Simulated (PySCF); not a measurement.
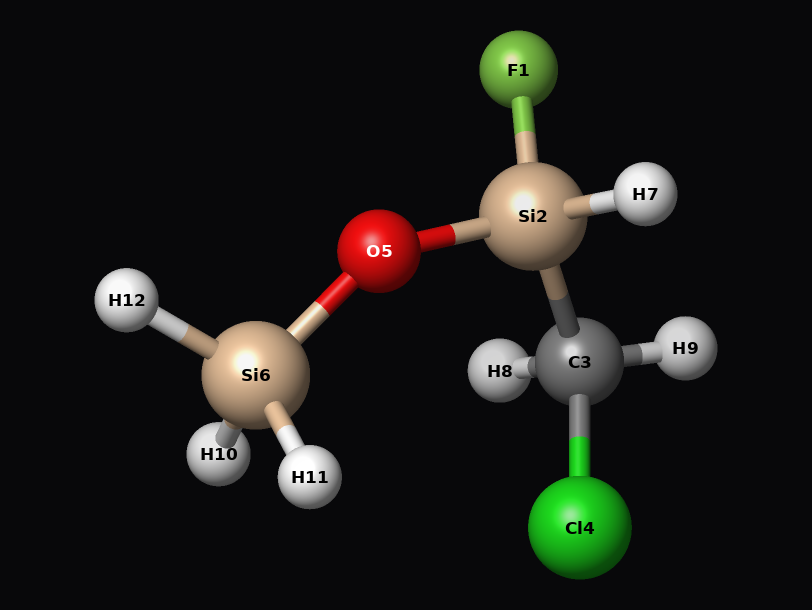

The geometry was computed by an optimisation with PBE0-D3(BJ)/def2-SVP. No frequency run is at hand to confirm it as a minimum. Method: delta-SCF UKS SCAN, pcX-1 on the ionised atom, pcseg-1 elsewhere, spin-free X2C (PySCF 2.14.0).

Give the core-electron binding energies (to vacuum; p and d levels without spin–orbit splitting) of F1 1s, Si2 1s, Si2 2p, C3 1s, Cl4 1s, Cl4 2p, O5 1s, Si6 1s, Si6 2p.

```csv
atom,level,binding energy (eV)
F1,1s,692.8
Si2,1s,1849.0
Si2,2p,109.2
C3,1s,292.2
Cl4,1s,2829.0
Cl4,2p,207.1
O5,1s,538.6
Si6,1s,1847.9
Si6,2p,108.3
```

Timing: the PySCF run behind this (12 atoms in its input) took 53 s (wall time) on one thread of Arm Neoverse V1, with a peak memory of 0.55 GiB. The host was shared with other jobs, which can slow a run.
